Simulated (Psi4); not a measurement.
# BeN2H4 (Be(NH2)2): wB97M-V/aug-cc-pVDZ

Aim: the energy change on altering one bond length of BeN2H4 (Be(NH2)2) at wB97M-V/aug-cc-pVDZ, from 2 runs. Input form: an ASE script.

The results are computed with Psi4 1.11.

2 further runs of the same task are left out: 2 set aside as unsound or not needed.

## (1) Starting point

BeN2H4 has 7 atoms, charge 0, and is taken as a singlet. As SMILES, `[NH2][Be][NH2]`. Geometry: a GFN2-xTB relaxation, a rough one for these elements and not checked as a minimum.

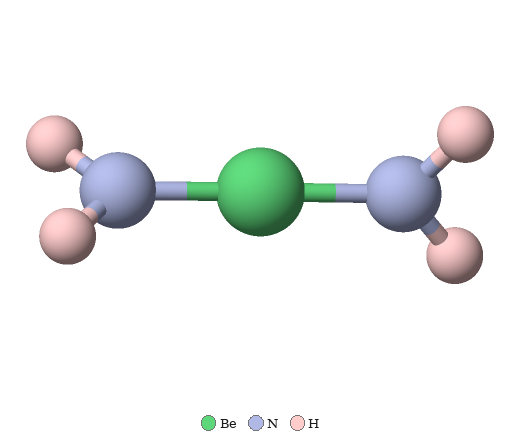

The structure, seen from a chosen angle (beryllium green, nitrogen light blue, hydrogen pink).

## (2) A single-point energy at wB97M-V/aug-cc-pVDZ

File beh4n2.xyz:

```xyz
7
BeH4N2
Be     0.009720    -0.002900     0.000010
N      0.002900    -0.014760     1.516170
H      0.069230     0.782090     2.126100
H     -0.077220    -0.818110     2.115580
N      0.002560     0.013490    -1.516060
H      0.796720    -0.049000    -2.129820
H     -0.803910     0.089200    -2.111980
```

File run_ase.py:

```python
import numpy as np
from ase.calculators.psi4 import Psi4
from ase.io import read

atoms = read('beh4n2.xyz')
calc = Psi4(atoms=atoms, method='wb97m-v', basis='aug-cc-pVDZ', memory='1600MB', num_threads=1, charge=0, multiplicity=1, label='beh4n2')
calc.psi4.set_options({'puream': True, 'e_convergence': 1e-09, 'd_convergence': 1e-08, 'scf_type': 'pk', 'dft_radial_points': 99, 'dft_spherical_points': 590})
atoms.calc = calc

print(f'energy: {atoms.get_potential_energy():.6f} eV')
```

Started as:

```sh
$ python run_ase.py
```

beh4n2.dat:

```text
[...]
  Running in c1 symmetry.
[...]
  Nuclear repulsion =   51.681835491176955
[...]
  Multiplicity = 1
[...]
  Nalpha       = 11
  Nbeta        = 11
[...]
    Number of basis functions: 105
[...]
   @RKS iter   1:  -126.20150716990535   -6.51491e-01   1.01987e-02 DIIS/ADIIS
[...]
   @RKS iter  11:  -126.70189473890494   -1.60583e-12   1.04505e-09 DIIS
[...]
    Orbital Energies [Eh]
    ---------------------
    Doubly Occupied:
       1A    -14.473962     2A    -14.473953     3A     -4.121313
       4A     -0.936962     5A     -0.936780     6A     -0.559631
       7A     -0.559571     8A     -0.511278     9A     -0.503527
      10A     -0.349900    11A     -0.349714
[...]
  @RKS Final Energy:  -126.70189473890494
   => Energetics <=
    Nuclear Repulsion Energy =             51.6818354911769546
    One-Electron Energy =                -273.2862708949215858
    Two-Electron Energy =                 107.5691110096889389
    DFT Exchange-Correlation Energy =     -12.7569064264438623
    Empirical Dispersion Energy =           0.0000000000000000
    VV10 Nonlocal Energy =                  0.0903360815945963
    Total Energy =                       -126.7018947389049401
[...]
 Multipole Moments:
 ------------------------------------------------------------------------------------
     Multipole            Electronic (a.u.)      Nuclear  (a.u.)        Total (a.u.)
 ------------------------------------------------------------------------------------
 L = 1.  Multiply by 2.5417464519 to convert [e a0] to [Debye]
 Dipole X            :          0.0314159           -0.0336447           -0.0022288
 Dipole Y            :         -0.0095607            0.0093923           -0.0001684
 Dipole Z            :          0.0000168           -0.0002249           -0.0002081
 Magnitude           :                                                    0.0022448
[...]
```

On the terminal:

```text
energy: -3447.734168 eV
```

It took 97 s on 1 thread of Intel Xeon Platinum 8488C (Sapphire Rapids), shared host; peak memory 0.85 GiB.

## (3) The distorted shape, same level

File run.py:

```python
import numpy as np
from ase.calculators.psi4 import Psi4
from ase import Atoms

atoms = Atoms(['Be', 'N', 'H', 'H', 'N', 'H', 'H'], positions=[
    [-0.387322, 0.028342, 0.306860],
    [-0.394142, 0.016482, 1.823020],
    [-0.327812, 0.813332, 2.432950],
    [-0.474262, -0.786868, 2.422430],
    [-0.394482, 0.044732, -1.209210],
    [0.796720, -0.049000, -2.129820],
    [-1.200952, 0.120442, -1.805130],
])
calc = Psi4(atoms=atoms, method='wb97m-v', basis='aug-cc-pVDZ', memory='1600MB', num_threads=1, charge=0, multiplicity=1, label='beh4n2')
calc.psi4.set_options({'puream': True, 'e_convergence': 1e-09, 'd_convergence': 1e-08, 'scf_type': 'pk', 'dft_radial_points': 99, 'dft_spherical_points': 590})
atoms.calc = calc

print(f'energy: {atoms.get_potential_energy():.6f} eV')
```

Started as:

```sh
$ python run.py
```

beh4n2.dat:

```text
[...]
  Running in c1 symmetry.
[...]
  Nuclear repulsion =   50.119548104550290
[...]
  Multiplicity = 1
[...]
  Nalpha       = 11
  Nbeta        = 11
[...]
    Number of basis functions: 105
[...]
   @RKS iter   1:  -126.04723389906684   -6.95081e-01   1.04834e-02 ADIIS/DIIS
[...]
   @RKS iter  12:  -126.61591549116480   -2.87059e-12   1.79699e-09 DIIS
[...]
    Orbital Energies [Eh]
    ---------------------
    Doubly Occupied:
       1A    -14.505991     2A    -14.474221     3A     -4.124517
       4A     -0.936946     5A     -0.899303     6A     -0.559662
       7A     -0.525945     8A     -0.507394     9A     -0.458390
      10A     -0.349312    11A     -0.346598
[...]
  @RKS Final Energy:  -126.61591549116480
   => Energetics <=
    Nuclear Repulsion Energy =             50.1195481045502902
    One-Electron Energy =                -270.2331020422528240
    Two-Electron Energy =                 106.0500739960044001
    DFT Exchange-Correlation Energy =     -12.6425889150436674
    Empirical Dispersion Energy =           0.0000000000000000
    VV10 Nonlocal Energy =                  0.0901533655770090
    Total Energy =                       -126.6159154911647988
[...]
 Multipole Moments:
 ------------------------------------------------------------------------------------
     Multipole            Electronic (a.u.)      Nuclear  (a.u.)        Total (a.u.)
 ------------------------------------------------------------------------------------
 L = 1.  Multiply by 2.5417464519 to convert [e a0] to [Debye]
 Dipole X            :         -0.2735252            0.3113958            0.0378706
 Dipole Y            :          0.0145299           -0.0177579           -0.0032280
 Dipole Z            :          0.2345878           -0.2668861           -0.0322983
 Magnitude           :                                                    0.0498776
[...]
```

On the terminal:

```text
energy: -3445.394553 eV
```

It took 2.1 min on 1 thread of Intel Xeon Platinum 8488C (Sapphire Rapids), shared host; peak memory 0.84 GiB.

## (4) Outcome

Level: wB97M-V/aug-cc-pVDZ.

| quantity | value |
| --- | --- |
| first shape: total energy | -126.70189 Eh |
| first shape: dipole moment | 0.01 D |
| first shape: HOMO energy | -9.52 eV |
| first shape: LUMO energy | 0.21 eV |
| first shape: HOMO–LUMO gap | 9.73 eV |
| distorted shape: total energy | -126.61592 Eh |
| distorted shape: dipole moment | 0.13 D |
| distorted shape: HOMO energy | -9.43 eV |
| distorted shape: LUMO energy | -0.04 eV |
| distorted shape: HOMO–LUMO gap | 9.39 eV |
| energy change with the N5–H6 bond stretched from 1.006 to 1.508 Å | 2.340 eV |

With the N5–H6 bond stretched from 1.006 to 1.508 Å the energy rises by 2.34 eV (54 kcal/mol). The first shape isn't relaxed at this level, so the change isn't measured from a minimum.
